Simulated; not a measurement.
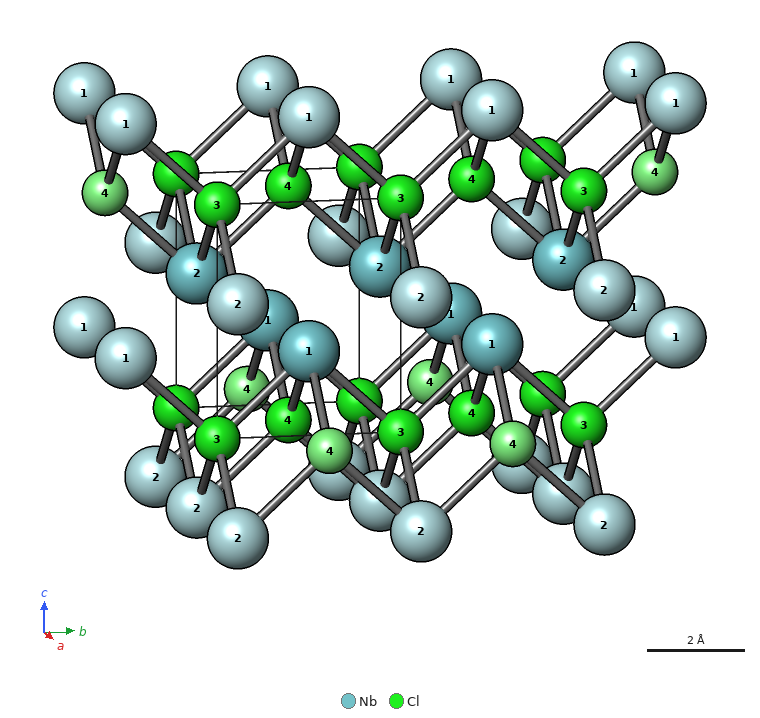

*The input geometry (ball-and-stick view of the cell of the calculation, repeated 1 × 2 × 1, seen slightly off an axis; neighbours outside the cell are drawn fainter; atoms are numbered from 1 in the order of the input).*

Single-point calculation of NbCl

System: NbCl (P4/nmm, 4 atoms in the cell).
Method: DFT, PBE, plane waves, PAW.

The structure was made by swapping elements on the sites of another compound; it need not be a known phase. The run did not end well. Figures and captions count atoms from 1; the log counts them from 0 in places.

The input:
```yaml
crystal:
  lattice:
    - [3.8855421495, 0.0, 0.0]
    - [0.0, 3.8855421495, 0.0]
    - [0.0, 0.0, 4.9108381481]
  atoms:
    - { symbol: Nb, position: [0.0, 0.5, 0.359422623] }
    - { symbol: Nb, position: [0.5, 0.0, 0.640577377] }
    - { symbol: Cl, position: [0.0, 0.0, 0.0] }
    - { symbol: Cl, position: [0.5, 0.5, 0.0] }
  symmetry: { detect: false }
kpoints:
  mp_grid: { grid: [12, 12, 10] }
hamiltonian:
  xc: pbe
  pseudopotentials: { kind: paw, source: dft }
scf:
  occupations: { method: gaussian, width: 0.1 }
  algorithm: density_mixing
output:
  forces: true
  eigenvalues: true
  stress: true
```

Hardware: 1 thread of Intel Xeon (Granite Rapids), 192 GiB of memory available, shared host.

Run as:
```bash
dft run input.yaml --threads 1 --pin off --max-ram 2560MiB --backend cpu --events-out ev --progress --plain --runs-dir out
```

The program's output:
```
Engine: dft, x86_64-unknown-linux-gnu
Pseudopotentials: kind: paw
Pseudopotential: Nb, paw, valence charge 13, recommended cutoff 708 eV (normal), Nb.paw
Pseudopotential: Cl, paw, valence charge 7, recommended cutoff 660 eV (normal), Cl.paw
Functional definition: PBE
  parameter kappa = 0.804
  parameter beta = 0.06672455060314922
  exchange = pbe_x(kappa = kappa, mu = beta*pi^2/3)
  correlation = pbe_c(beta = beta)
Crystal: 4 atoms, lattice volume = 74.141 Å³
Basis set: ecut = 708 eV, 3201 PW (Γ), exchange–correlation on 72×72×90 points (8 copies of the dense FFT grid, shifted against one another)
Bands: 24, of which v1, the nominal top of the filled ones, is band 20 counted from 1 (19 counted from 0)
Symmetry: 1 space group operations
k-points: 724 of 1440 (time reversal used)
Non-local potential: Nb, projectors of the file, l = 0: 3, l = 1: 3, l = 2: 3, l = 3: 2
Non-local potential: Cl, projectors of the file, l = 0: 2, l = 1: 2, l = 2: 2, l = 3: 1
PAW form: soft (Blöchl's): semilocal exchange-correlation on the pseudo side does not see the compensation charge
PAW one-centre angular grid: Nb, 590 points (default); XC on 64 Gauss nodes
PAW one-centre angular grid: Cl, 194 points (default); XC on 64 Gauss nodes
Initial density: superposition of atomic densities (chi_scale 0.1, normalization cell, long waves kept (reshape's long-wave potential 0.04 eV rms))
Initial wavefunctions: pseudopotential atomic-orbital guess
Functional: x = pbe(κ = 0.804, μ = 0.2195149727645171), c = pbe(β = 0.06672455060314922)
SCF iter   1: F=—  HF=-11288.428336 eV  |F-HF|=—  |Δ(HF+E_count)|=         —  Δρ=1.35e-1  dr2=4.48e1  ethr=3.10e-3  ⟨swp⟩=5.4  Hψ=77221  notcnv=0
preconditioner: auto → Kerker (q_TF=auto, 2.462 Å⁻¹)  [metal: Δε(μ)=0.004 eV  Ē_g=5.731 eV  σ=0.100 eV  W_gap=0.02  n_scr=18 (ndim 8)  ℏωp=21.1 eV  f_vac=0.001  D(μ)=2.82/eV (n_scr^D=28)]
SCF iter   2: F=—  HF=-11283.282548 eV  |F-HF|=—  |Δ(HF+E_count)|=    5.15e0  Δρ=5.46e-2  dr2=7.79e0  ethr=3.10e-3  ⟨swp⟩=3.0  Hψ=37323  notcnv=0  defer=11
SCF iter   3: F=—  HF=-11281.891182 eV  |F-HF|=—  |Δ(HF+E_count)|=    1.39e0  Δρ=1.99e-2  dr2=1.25e0  ethr=3.10e-3  ⟨swp⟩=3.1  Hψ=34215  notcnv=0  defer=5
Error: SIGTERM received: cancelled by the caller after 3 completed SCF iterations
```

Outcome:

```tsv
quantity	value
outcome	stopped at the time limit
space group (tolerance 0.01 Å)	P4/nmm (129)
wall time	53 s
peak memory	2.1 GiB
```

Diagnosis:

Settings chosen away from the usual ones: crystal.symmetry set to {"detect": false}; hamiltonian.pseudopotentials set to {"kind": "paw", "source": "dft"}; scf.algorithm set to density_mixing; basis.ecutwfc removed. The run was cut off by its time limit, so the output is incomplete.
